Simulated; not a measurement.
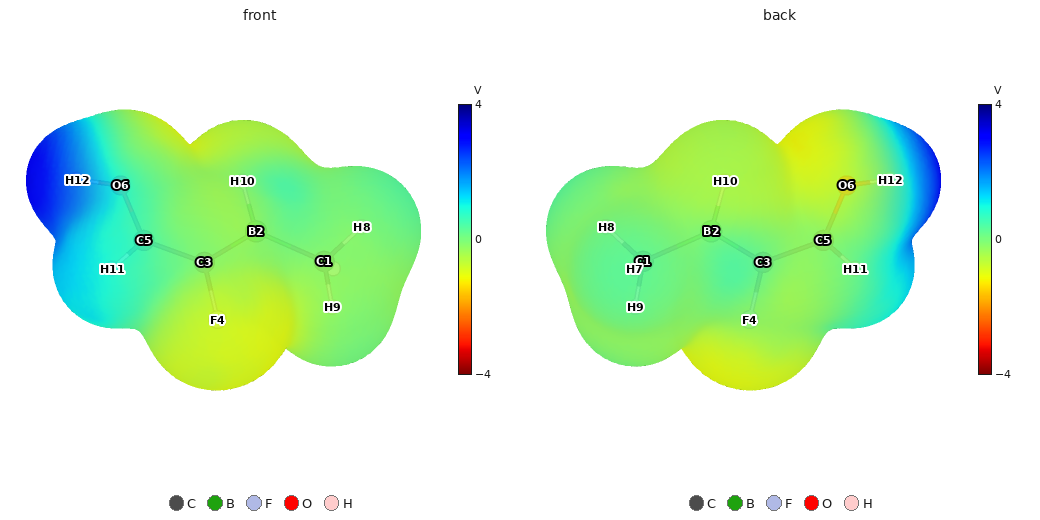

*C3H6BFO. The molecular electrostatic potential painted on the density surface at 0.002 e/bohr³, seen from the front and from behind; red is negative and blue positive.*

Method: RKS BLYP/def2-SVP.

```xyz
12

C     0.3385   -2.0230   -0.0055
B     0.4614   -0.4581   -0.1277
C    -0.7398    0.4937   -0.0035
F    -1.9969   -0.0399    0.2290
C    -0.7437    1.8634   -0.0915
O     0.3745    2.5992   -0.3138
H     0.7372   -2.5060   -0.9279
H     1.0034   -2.3921    0.8091
H    -0.6876   -2.3972    0.1762
H     1.5452    0.0530   -0.3314
H    -1.6989    2.4094    0.0215
H     0.1323    3.5434   -0.3396
```

**Which sites attract a positive test charge, and which a negative one?**

A positive charge is drawn to the negative regions and a negative charge to the positive ones. The most negative region (about −1.1 V, or −25 kcal/mol for a unit charge) lies over O6, the most positive (about +3.1 V, or +71 kcal/mol for a unit charge) over H12. O6 is a likely acceptor of a hydrogen bond.

The BLYP/def2-SVP relaxation behind this (12 atoms in its input) took 1.7 min on 2 threads of Arm Neoverse N1, with a peak memory of 0.15 GiB. The command was `dft run input.yaml --threads 2 --pin off --max-ram 3072MiB --backend cpu --events-out ev --progress --plain --runs-dir out`. The host was shared, and the program was a development build.
